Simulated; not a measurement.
# C2H9ClOSi2: molecular dynamics

Aim: follow the molecule's vibrations and see whether its bonds hold. The start is relaxed first. Runs: 150 steps of 0.5 fs under a Langevin thermostat at 1000 K; 40 steps of 3 fs at constant energy, with velocities drawn for 50 K. SMILES of the start: CCO[SiH2][SiH2]Cl.

Program: an electronic-structure code. Level of theory: RKS BLYP-D4/STO-3G. These are calculated values, not measurements.

## Step 1: The system as given

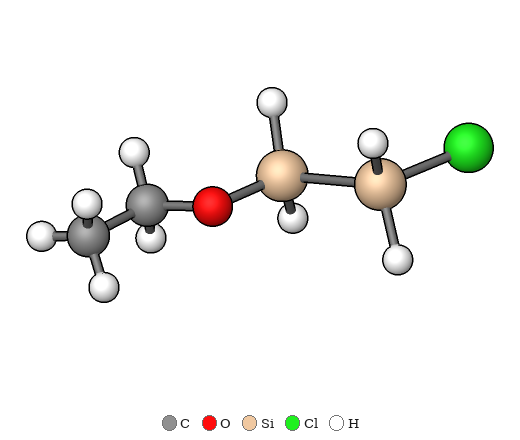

Start, viewed from a free direction; carbon grey, oxygen red, silicon light orange, chlorine green, hydrogen white.

Coordinates:

```xyz
15

C     0.5750   -2.7366   -0.2045
C     1.0392   -1.2695   -0.1299
O    -0.1094   -0.3907   -0.0432
Si    0.2791    1.2600    0.0776
Si   -1.7644    2.4356    0.2137
Cl   -1.3968    4.4734    0.3651
H    -0.0998   -2.8102   -1.0830
H    -0.0318   -2.9232    0.6608
H     1.3583   -3.3851   -0.2525
H     1.6879   -1.1668    0.7782
H     1.6184   -1.0378   -1.0071
H     1.0819    1.4941    1.2898
H     0.9371    1.6868   -1.1316
H    -2.5718    2.0852    1.4631
H    -2.6248    2.2343   -0.9674
```

## Step 2: Preparing the start

The input, input.yaml:

```yaml
crystal:
  periodic: [false, false, false]
  atoms:
    - { symbol: C, position_ang: [0.575, -2.7366, -0.2045] }
    - { symbol: C, position_ang: [1.0392, -1.2695, -0.1299] }
    - { symbol: O, position_ang: [-0.1094, -0.3907, -0.0432] }
    - { symbol: Si, position_ang: [0.2791, 1.26, 0.0776] }
    - { symbol: Si, position_ang: [-1.7644, 2.4356, 0.2137] }
    - { symbol: Cl, position_ang: [-1.3968, 4.4734, 0.3651] }
    - { symbol: H, position_ang: [-0.0998, -2.8102, -1.083] }
    - { symbol: H, position_ang: [-0.0318, -2.9232, 0.6608] }
    - { symbol: H, position_ang: [1.3583, -3.3851, -0.2525] }
    - { symbol: H, position_ang: [1.6879, -1.1668, 0.7782] }
    - { symbol: H, position_ang: [1.6184, -1.0378, -1.0071] }
    - { symbol: H, position_ang: [1.0819, 1.4941, 1.2898] }
    - { symbol: H, position_ang: [0.9371, 1.6868, -1.1316] }
    - { symbol: H, position_ang: [-2.5718, 2.0852, 1.4631] }
    - { symbol: H, position_ang: [-2.6248, 2.2343, -0.9674] }
basis:
  gaussian: { orbitals: STO-3G }
hamiltonian:
  xc: blyp
  dispersion: d4
relax:
  f_tol: 0.02
  max_steps: 40
output:
  orbitals: {}
```

Command:

```console
$ dft run input.yaml --threads 1 --pin off --max-ram 2048MiB --backend cpu --events-out ev --progress --plain --runs-dir out
```

Log (excerpt; [...] marks lines left out):

```text
Warning: RAYON_NUM_THREADS=1 ignored (pool sized by the plan → 1); use --threads N
[...]
Functional definition: BLYP
[...]
705 factors; integrals over basis functions are off by at most 1.3e-5 eV
[...]
mean field -32168.21028191 eV, -1182.1599234642 hartree, gradient 4.7e-5 eV, S^2 0.000000; 0 other end points of the search recorded, 0 dependent functions left out
[...]
reference -32168.21062770 eV, -1182.1599361718 hartree; 37, 37 occupied and 14, 14 virtual orbitals, 705 factors
relax step   1: F+E_penalty+E_count = -32168.95651303 eV  Δ(F+E_penalty+E_count) = +0.000e0 eV  max|allowed force component| = 3.739e0 eV/Å  Δτ_max = 0.0000 Å  (23 SCF iters, accepted)
[...]
relax step   5: F+E_penalty+E_count = -32169.51748114 eV  Δ(F+E_penalty+E_count) = -2.110e-3 eV  max|allowed force component| = 2.993e-2 eV/Å  Δτ_max = 0.0090 Å  (27 SCF iters, accepted)
[...]
relax step   6: F+E_penalty+E_count = -32169.51777622 eV  Δ(F+E_penalty+E_count) = -2.951e-4 eV  max|allowed force component| = 1.327e-2 eV/Å  Δτ_max = 0.0082 Å  (19 SCF iters, accepted)
705 factors; integrals over basis functions are off by at most 1.5e-5 eV
[...]
mean field -32168.76975324 eV, -1182.1804836562 hartree, gradient 1.9e-5 eV, S^2 0.000000; 1 other end points of the search recorded, 0 dependent functions left out
[...]
reference -32168.77009936 eV, -1182.1804963761 hartree; 37, 37 occupied and 14, 14 virtual orbitals, 705 factors
Total energy: -32169.51812234 eV, -1182.2079857136 hartree
Atom 0 at     0.543458    -2.737798    -0.205756 Å, force     0.013275    -0.004636     0.001082 eV/Å
Atom 1 at     1.002039    -1.237014    -0.116402 Å, force    -0.005843     0.002909    -0.002252 eV/Å
Atom 2 at    -0.228893    -0.403254    -0.029326 Å, force    -0.005231    -0.004669     0.000264 eV/Å
Atom 3 at     0.230559     1.280602     0.077429 Å, force    -0.006687     0.007250     0.002314 eV/Å
Atom 4 at    -1.746686     2.410394     0.229798 Å, force     0.001438     0.008353     0.000809 eV/Å
Atom 5 at    -1.359147     4.504985     0.365239 Å, force     0.000919    -0.005527     0.000056 eV/Å
Atom 6 at    -0.087306    -2.893038    -1.103549 Å, force    -0.000019    -0.000006     0.001559 eV/Å
Atom 7 at    -0.044650    -3.012926     0.692349 Å, force     0.001364     0.001217    -0.003490 eV/Å
Atom 8 at     1.428373    -3.403011    -0.271124 Å, force    -0.003564     0.004774    -0.000160 eV/Å
Atom 9 at     1.668203    -1.108880     0.782081 Å, force     0.001941    -0.001533     0.000769 eV/Å
Atom 10 at     1.623086    -0.987694    -1.021866 Å, force    -0.000794    -0.001502     0.001129 eV/Å
Atom 11 at     1.075079     1.533929     1.246499 Å, force     0.001231    -0.003390     0.001887 eV/Å
Atom 12 at     0.992528     1.706524    -1.098197 Å, force     0.002527    -0.005281    -0.003371 eV/Å
Atom 13 at    -2.515832     2.063814     1.420271 Å, force    -0.000602     0.001977    -0.000890 eV/Å
Atom 14 at    -2.602711     2.232865    -0.938346 Å, force     0.000045     0.000065     0.000295 eV/Å
Dipole moment:     0.171061    -0.597325    -0.046549 e Å
```

Wall time 22 s (1 thread of Intel Xeon Platinum 8375C at 2.90GHz (Ice Lake), shared host); peak memory 0.17 GiB.

The steps of the relaxation:

| step | energy from step 1 (eV) | largest force component (eV/Å) |
| --- | --- | --- |
| 1 | 0.0000 | 3.7391 |
| 2 | -0.5155 | 0.5508 |
| 3 | -0.5509 | 0.4692 |
| 4 | -0.5589 | 0.2303 |
| 5 | -0.5610 | 0.0299 |
| 6 | -0.5613 | 0.0133 |

Step 1 is the start.

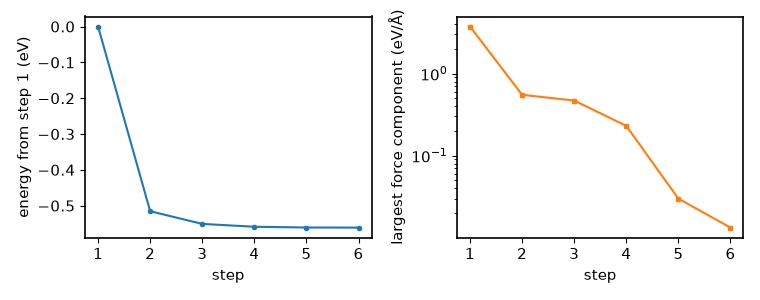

Energy and largest force along the relaxation.

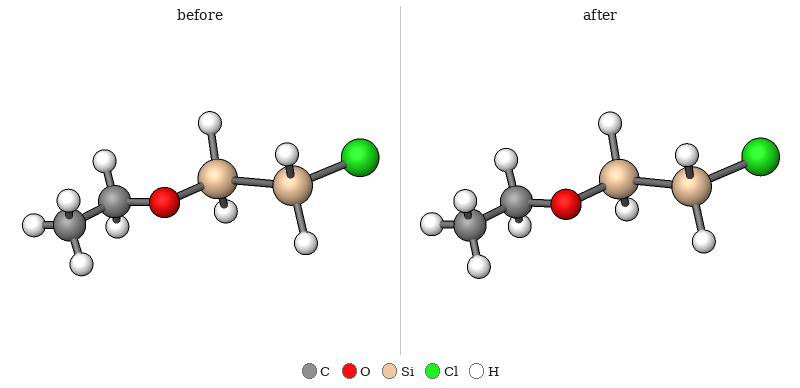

The structure before (left) and after (right), drawn at the same scale.

After: Bond lengths: C1–C2 1.572 Å, C2–O3 1.489 Å, O3–Si4 1.749 Å, Si4–Si5 2.282 Å, Si5–Cl6 2.134 Å, C1–H7 1.108 Å, C1–H8 1.108 Å, C1–H9 1.109 Å, C2–H10 1.126 Å, C2–H11 1.126 Å, Si4–H12 1.464 Å, Si4–H13 1.464 Å, Si5–H14 1.459 Å, Si5–H15 1.459 Å. Angles (14 of 25 angles, heavy atoms first): C1–C2–O3 107.3°, C2–O3–Si4 109.0°, O3–Si4–Si5 104.7°, Si4–Si5–Cl6 109.4°, C1–C2–H10 109.1°, C1–C2–H11 109.1°, O3–C2–H10 112.3°, O3–C2–H11 112.3°, C2–C1–H7 110.2°, C2–C1–H8 110.2°, C2–C1–H9 110.1°, O3–Si4–H12 111.5°, O3–Si4–H13 111.6°, Si5–Si4–H12 111.1°.

## Step 3: Run 1

150 steps of 0.5 fs under a Langevin thermostat at 1000 K, from the relaxed start.

The input, input.yaml:

```yaml
crystal:
  periodic: [false, false, false]
  atoms:
    - { symbol: C, position_ang: [0.543458, -2.737798, -0.205756] }
    - { symbol: C, position_ang: [1.002039, -1.237014, -0.116402] }
    - { symbol: O, position_ang: [-0.228893, -0.403254, -0.029326] }
    - { symbol: Si, position_ang: [0.230559, 1.280602, 0.077429] }
    - { symbol: Si, position_ang: [-1.746686, 2.410394, 0.229798] }
    - { symbol: Cl, position_ang: [-1.359147, 4.504985, 0.365239] }
    - { symbol: H, position_ang: [-0.087306, -2.893038, -1.103549] }
    - { symbol: H, position_ang: [-0.04465, -3.012926, 0.692349] }
    - { symbol: H, position_ang: [1.428373, -3.403011, -0.271124] }
    - { symbol: H, position_ang: [1.668203, -1.10888, 0.782081] }
    - { symbol: H, position_ang: [1.623086, -0.987694, -1.021866] }
    - { symbol: H, position_ang: [1.075079, 1.533929, 1.246499] }
    - { symbol: H, position_ang: [0.992528, 1.706524, -1.098197] }
    - { symbol: H, position_ang: [-2.515832, 2.063814, 1.420271] }
    - { symbol: H, position_ang: [-2.602711, 2.232865, -0.938346] }
basis:
  gaussian: { orbitals: STO-3G }
hamiltonian:
  xc: blyp
  dispersion: d4
md:
  timestep: 0.5
  n_steps: 150
  ensemble: nvt_langevin
  temperature: 1000.0
  initial_velocities: maxwell_boltzmann
  seed: 682740
  friction: 0.02
```

Command:

```console
$ dft run input.yaml --threads 1 --pin off --max-ram 2048MiB --backend cpu --events-out ev --progress --plain --runs-dir out
```

Log (excerpt; [...] marks lines left out):

```text
Warning: RAYON_NUM_THREADS=1 ignored (pool sized by the plan → 1); use --threads N
[...]
[... 1 set-up line as earlier in the session ...]
[...]
699 factors; integrals over basis functions are off by at most 1.4e-5 eV
[...]
mean field -32168.76975126 eV, -1182.1804835834 hartree, gradient 1.6e-5 eV, S^2 0.000000; 0 other end points of the search recorded, 0 dependent functions left out
[...]
reference -32168.77009726 eV, -1182.1804962986 hartree; 37, 37 occupied and 14, 14 virtual orbitals, 699 factors
md step     0: t =     0.00 fs  T =   933.3 K  F+E_penalty+E_count = -32169.51777425 eV  E_kin = 1.809640 eV  (24 SCF iters)
[...]
md step    18: t =     9.00 fs  T =   597.9 K  F+E_penalty+E_count = -32168.52818335 eV  E_kin = 1.159305 eV  (27 SCF iters, 3 dispersion substeps)
[...]
md step    36: t =    18.00 fs  T =   795.8 K  F+E_penalty+E_count = -32168.96972551 eV  E_kin = 1.543045 eV  (24 SCF iters, 3 dispersion substeps)
[...]
md step    54: t =    27.00 fs  T =   789.1 K  F+E_penalty+E_count = -32168.77698566 eV  E_kin = 1.529963 eV  (24 SCF iters, 3 dispersion substeps)
[...]
md step    72: t =    36.00 fs  T =   941.7 K  F+E_penalty+E_count = -32168.66641447 eV  E_kin = 1.825856 eV  (27 SCF iters, 3 dispersion substeps)
md step    73: t =    36.50 fs  T =   993.0 K  F+E_penalty+E_count = -32168.74744214 eV  E_kin = 1.925293 eV  (24 SCF iters, 3 dispersion substeps)
md step    74: t =    37.00 fs  T =  1031.9 K  F+E_penalty+E_count = -32168.81098730 eV  E_kin = 2.000741 eV  (26 SCF iters, 3 dispersion substeps)
```

## Step 4: The output, continued: dynamics from the start

Output, continued (excerpt; [...] marks lines left out):

```text
md step    75: t =    37.50 fs  T =   996.1 K  F+E_penalty+E_count = -32168.85136428 eV  E_kin = 1.931412 eV  (27 SCF iters, 3 dispersion substeps)
[...]
md step    94: t =    47.00 fs  T =  1039.7 K  F+E_penalty+E_count = -32168.61826918 eV  E_kin = 2.015835 eV  (27 SCF iters, 3 dispersion substeps)
[...]
md step   113: t =    56.50 fs  T =   746.1 K  F+E_penalty+E_count = -32168.31429949 eV  E_kin = 1.446561 eV  (27 SCF iters, 3 dispersion substeps)
[...]
md step   132: t =    66.00 fs  T =   720.3 K  F+E_penalty+E_count = -32168.45575717 eV  E_kin = 1.396670 eV  (27 SCF iters, 3 dispersion substeps)
[...]
md step   149: t =    74.50 fs  T =   770.8 K  F+E_penalty+E_count = -32168.33279572 eV  E_kin = 1.494595 eV  (27 SCF iters, 3 dispersion substeps)
[...]
Atom 5 at    -1.428583     4.207413    -0.283290 Å, force    -0.141002     0.654733     0.539662 eV/Å
Atom 6 at    -1.036122    -3.204491     0.599567 Å, force     2.377679     0.956032    -0.020588 eV/Å
Atom 7 at     0.818675    -3.197578     1.190913 Å, force    -1.094175    -0.246403    -0.124427 eV/Å
Atom 8 at     0.304963    -3.780900    -0.446936 Å, force     0.232384     0.751181     0.372410 eV/Å
Atom 9 at     1.532420    -1.543449     0.058263 Å, force     0.901323     1.164560     1.507163 eV/Å
Atom 10 at     0.598188    -1.421791    -1.262930 Å, force    -1.281248    -0.678655    -0.283192 eV/Å
Atom 11 at     1.256264     1.497349     0.658984 Å, force    -0.038566    -0.037181    -0.243174 eV/Å
Atom 12 at     0.298860     1.010461    -1.489345 Å, force     0.563683     0.187635    -1.466680 eV/Å
Atom 13 at    -2.532141     1.828018     1.529379 Å, force    -0.036225     0.652015     1.021192 eV/Å
Atom 14 at    -2.898811     1.812961    -0.731383 Å, force     1.303556     0.409907     1.164644 eV/Å
Dipole moment:     0.206146    -0.387912     0.138586 e Å
```

Run time: 7.7 min. Hardware: 1 thread of Intel Xeon Platinum 8375C at 2.90GHz (Ice Lake), shared host; peak memory 0.24 GiB.

## Step 5: What the atoms did

The trajectory, every 11 steps (energies from step 0):

| time (fs) | T (K) | potential energy change (meV/atom) |
| --- | --- | --- |
| 0.0 | 933 | 0.0 |
| 5.5 | 788 | 24.5 |
| 11.0 | 717 | 43.2 |
| 16.5 | 652 | 46.8 |
| 22.0 | 587 | 60.7 |
| 27.5 | 844 | 52.0 |
| 33.0 | 830 | 62.3 |
| 38.5 | 1000 | 44.0 |
| 44.0 | 775 | 70.0 |
| 49.5 | 887 | 62.8 |
| 55.0 | 669 | 83.1 |
| 60.5 | 854 | 63.7 |
| 66.0 | 720 | 70.8 |
| 71.5 | 1035 | 50.5 |
| 75.0 | 741 | 83.0 |

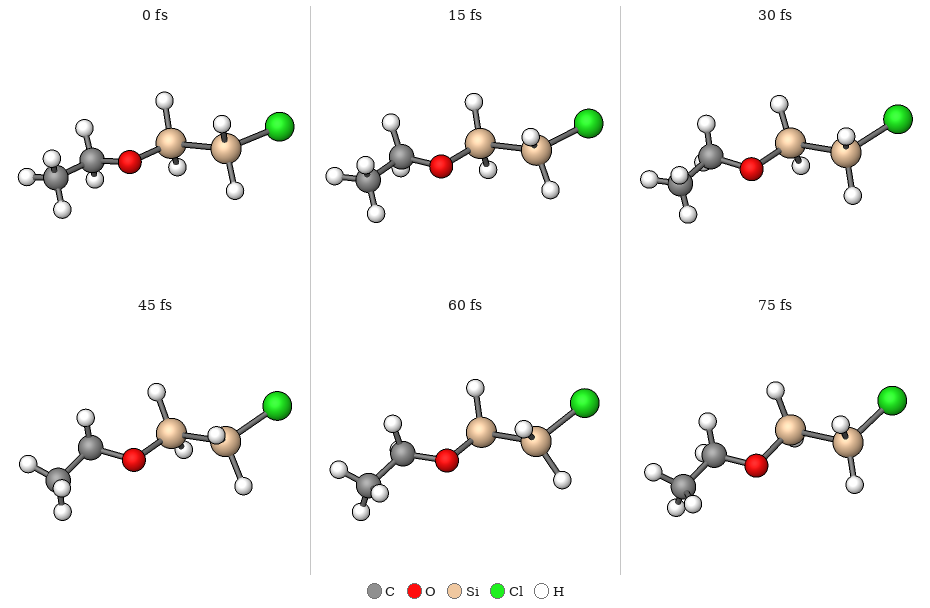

Six frames of the run, seen from a free direction. Sticks join atoms within a bonding distance in each frame.

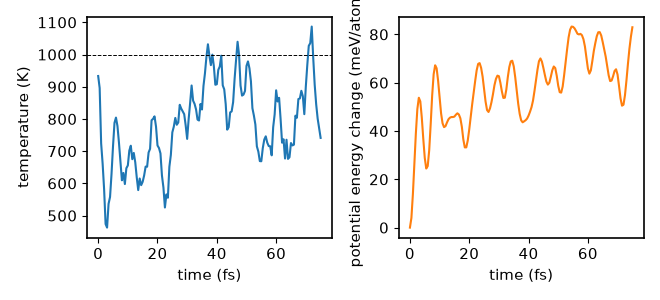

Traces against time; each panel has its own scale. The dashed line is the set temperature.

(Continued in part 2 of 2.)
